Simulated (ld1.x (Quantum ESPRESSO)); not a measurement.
# Pseudopotential generation for V: ultrasoft, PBEsol

Task: generate the file, and judge it by its errors in other configurations, its logarithmic derivatives, its ghosts and its cutoff.

Method: ld1.x (Quantum ESPRESSO) 7.5, PBEsol, scalar-relativistic.

### Step 1. The atom and the settings

The settings as typed:

```json
{"element": "vanadium (V, Z = 23)", "type": "ultrasoft", "frozen core": "[Ne]", "valence charge": "13", "reference configuration": "3s2 3p6 3d3 4s2 4p0", "partial waves": "3s (bound): rcut 1.25, rcutus 1.60 bohr; 4s (bound): rcut 1.25, rcutus 1.60 bohr; 3p (bound): rcut 1.75, rcutus 2.10 bohr; 4p (bound, empty): rcut 1.75, rcutus 2.10 bohr; 3d (bound): rcut 1.50, rcutus 1.85 bohr; 3d channel at -0.1 Ry: rcut 1.50, rcutus 1.85 bohr", "local potential": "all-electron potential smoothed inside 1.20 bohr (lloc = -1)", "core correction": "a·sin(br)/r model core inside 1.15 bohr", "augmentation charge": "PSQ, radius 1.25 bohr"}
```

The nodes and maxima of the atom's own shells, from an earlier all-electron run, set the scale for the radii.

All-electron outer shells of the reference configuration (PBEsol, scalar-relativistic, ld1.x):

```csv
shell,level (eV),outermost node (bohr),outermost maximum (bohr)
2s,-601.89,0.09,0.26
2p,-502.79,–,0.21
3s,-70.03,0.38,0.82
3p,-43.95,0.35,0.84
3d,-5.18,–,0.90
4s,-4.72,1.17,2.76
4p,-1.43,1.30,3.63
```

### Step 2. Generating the potential

V.in

```
 &input
   title='V', zed=23., rel=1, dft='PBESOL', iswitch=3,
   config='[Ar] 3d3 4s2 4p0',
   nld=3, rlderiv=2.30, eminld=-7.0, emaxld=5.0, deld=0.02
 /
 &inputp
   pseudotype=3, tm=.true., lloc=-1, rcloc=1.20,
   nlcc=.true., rcore=1.15,
   which_augfun='PSQ', rmatch_augfun=1.25,
   file_pseudopw='V.UPF', file_wfcaegen='ae.wfc', file_wfcncgen='nc.wfc', file_beta='beta', file_chi='chi', file_wfcusgen='us.wfc'
 /
6
3S  1  0   2.00   0.00  1.25  1.60  0.0
4S  2  0   2.00   0.00  1.25  1.60  0.0
3P  2  1   6.00   0.00  1.75  2.10  0.0
4P  3  1   0.00   0.00  1.75  2.10  0.0
3D  3  2   3.00   0.00  1.50  1.85  0.0
3D  3  2   0.00  -0.10  1.50  1.85  0.0
 &test
   configts(1)='3s2 3p6 3d3 4s2 4p0'
 /
```

Started as:

```sh
$ ld1.x < V.in > V.out
```

What the program wrote to V.out (without the banner and most projector matrices):

```text
     Program LD1 v.7.5
     --------------------------- All-electron run ----------------------------

     V
     scalar relativistic calculation

     atomic number is 23.00
     dft =PBESOL   lsd =0 sic =0 latt =0  beta=0.20 tr2=1.0E-14
     Exchange-correlation= PBESOL
                           (   1   4  10   8   0   0   0)
     mesh =1181 r(mesh) = 100.93793 a.u. xmin = -7.00 dx = 0.01250
     1 Ry =  13.60569312 eV, c = 137.03599908

     n l     nl                  e(Ry)          e(Ha)          e(eV)
     1 0     1S 1( 2.00)      -393.8337      -196.9169     -5358.3810
     2 0     2S 1( 2.00)       -44.2380       -22.1190      -601.8891
     2 1     2P 1( 6.00)       -36.9544       -18.4772      -502.7899
     3 0     3S 1( 2.00)        -5.1474        -2.5737       -70.0346
     3 1     3P 1( 6.00)        -3.2300        -1.6150       -43.9468
     3 2     3D 1( 3.00)        -0.3810        -0.1905        -5.1837
     4 0     4S 1( 2.00)        -0.3466        -0.1733        -4.7157
     4 1     4P 1( 0.00)        -0.1048        -0.0524        -1.4254

     final scf error:  4.9E-15 reached in  28 iterations

     Etot =   -1895.971570 Ry,    -947.985785 Ha,  -25796.007356 eV

     Ekin =    1913.287696 Ry,     956.643848 Ha,   26031.605244 eV
     Encl =   -4514.877961 Ry,   -2257.438980 Ha,  -61428.044020 eV
     Eh   =     793.754128 Ry,     396.877064 Ha,   10799.575083 eV
     Exc  =     -88.135434 Ry,     -44.067717 Ha,   -1199.143662 eV

     normalization and overlap integrals

     s(1S/1S) =  1.000000  <r> =   0.0665  <r2> =    0.0059  r(max) =   0.0435
     s(2S/2S) =  1.000000  <r> =   0.3085  <r2> =    0.1125  r(max) =   0.2565
     s(2P/2P) =  1.000000  <r> =   0.2743  <r2> =    0.0927  r(max) =   0.2074
     s(3S/3S) =  1.000000  <r> =   0.9493  <r2> =    1.0402  r(max) =   0.8204
     s(3P/3P) =  1.000000  <r> =   1.0173  <r2> =    1.2210  r(max) =   0.8411
     s(3D/3D) =  1.000000  <r> =   1.4493  <r2> =    2.8542  r(max) =   0.8954
     s(4S/4S) =  1.000000  <r> =   3.3373  <r2> =   12.8724  r(max) =   2.7580
     s(4P/4P) =  1.000000  <r> =   4.6680  <r2> =   25.8837  r(max) =   3.6310

     ------------------------ End of All-electron run ------------------------

     --------------------- Generating US pseudopotential ---------------------

      Generating local potential from pseudized AE potential:
      Matching radius rcloc =   1.2000

      Local pseudo, rcloc= 1.209 Estimated cut-off energy=    16.87 Ry

      Computing core charge for nlcc:

       r > 1.16 : true rho core
       r < 1.16 : rho core = a sin(br)/r    a=   0.01  b=   2.51

      Integrated core pseudo-charge :   0.01
      Wfc-us  3S rcutus= 1.591  Estimated cut-off energy=    21.45 Ry
      Wfc-us  4S rcutus= 1.591  Estimated cut-off energy=    43.90 Ry
      Wfc-us  3P rcutus= 2.095  Estimated cut-off energy=    19.87 Ry
      Wfc-us  4P rcutus= 2.095  Estimated cut-off energy=    37.74 Ry
      Wfc-us  3D rcutus= 1.849  Estimated cut-off energy=    33.81 Ry
      Wfc-us  3D rcutus= 1.849  Estimated cut-off energy=    36.02 Ry

     Q pseudized with Bessel functions
     Expected ecutrho=     250.2268 due to l1=  2   l2=  2

     ------------------- End of pseudopotential generation -------------------

     [... the all-electron block is printed once more ...]


     Computing logarithmic derivative in   2.30084
     Computing logarithmic derivative in   2.30084
     Computing the partial wave expansion
     R is outside the sphere for l=    0 j= 0.00
     R is outside the sphere for l=    0 j= 0.00
     R is outside the sphere for l=    1 j= 0.00
     R is outside the sphere for l=    1 j= 0.00
     R is outside the sphere for l=    2 j= 0.00
     R is outside the sphere for l=    2 j= 0.00

     ---------------------- Testing the pseudopotential ----------------------

     V
     scalar relativistic calculation

     atomic number is 23.00   valence charge is 13.00
     dft =PBESOL   lsd =0 sic =0 latt =0  beta=0.20 tr2=1.0E-14
     mesh =1181 r(mesh) = 100.93793 xmin = -7.00 dx = 0.01250

     n l     nl             e AE (Ry)        e PS (Ry)    De AE-PS (Ry)
     1 0     3S   1( 2.00)       -5.14744       -5.14740       -0.00005
     2 1     3P   1( 6.00)       -3.23003       -3.22999       -0.00004
     3 2     3D   1( 3.00)       -0.38100       -0.38097       -0.00003
     2 0     4S   1( 2.00)       -0.34660       -0.34659       -0.00001
     3 1     4P   1( 0.00)       -0.10476       -0.10476       -0.00000

     eps = 6.9E-15  iter = 50

     Etot =   -1895.971570 Ry,    -947.985785 Ha,  -25796.007356 eV
     Etotps =  -142.704256 Ry,     -71.352128 Ha,   -1941.590311 eV

     Ekin =      26.387160 Ry,      13.193580 Ha,     359.015606 eV
     Encl =    -309.486935 Ry,    -154.743468 Ha,   -4210.784264 eV
     Ehrt =     116.193115 Ry,      58.096557 Ha,    1580.887860 eV
     Ecxc =     -16.300605 Ry,      -8.150302 Ha,    -221.781025 eV
     (Ecc =      -0.001804 Ry,      -0.000902 Ha,      -0.024541 eV)
     Epseu=      40.503009 Ry,      20.251505 Ha,     551.071512 eV

     ---------------------- End of pseudopotential test ----------------------
```

Run time: 3 s. Hardware: 1 thread of Neoverse-V1, shared host. This counts the later configuration tests of the new file too.

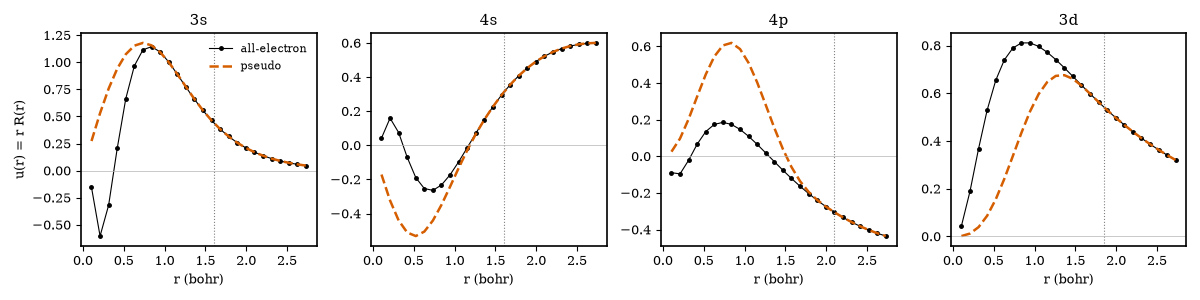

Bound waves of the atom and their pseudo partners (3s, 4s, 4p, 3d), with the matching radii dotted. The curves join 26 sampled radii, too few to resolve the innermost nodes.

(Part 1 of 2 ends here.)
